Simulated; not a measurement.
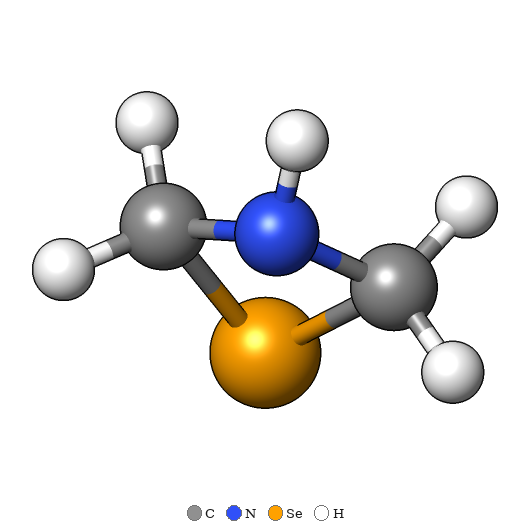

Figure made from data computed with an electronic-structure code.

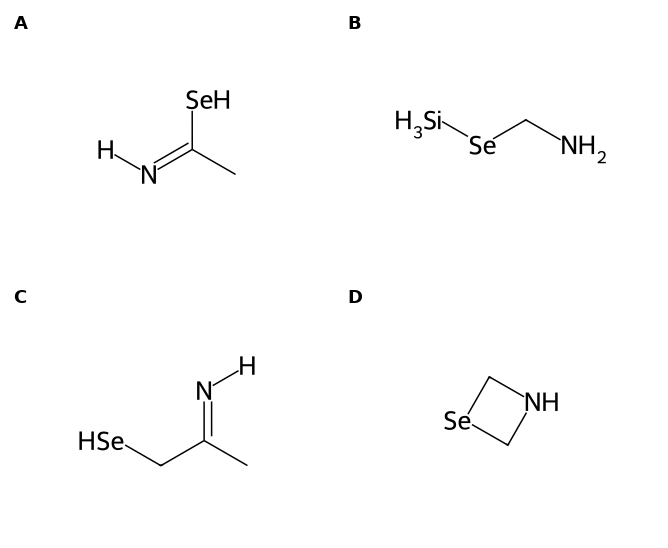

**Which structural formula matches the 3D model?**

D, `C1NC[Se]1`.

Timing: 4 timed runs behind this (inputs of 9 to 12 atoms) needed 16 to 35 s of wall time each, on 4 threads of Arm Neoverse V1 or Arm Neoverse V2. The hosts were shared with other jobs. The program was a development build.
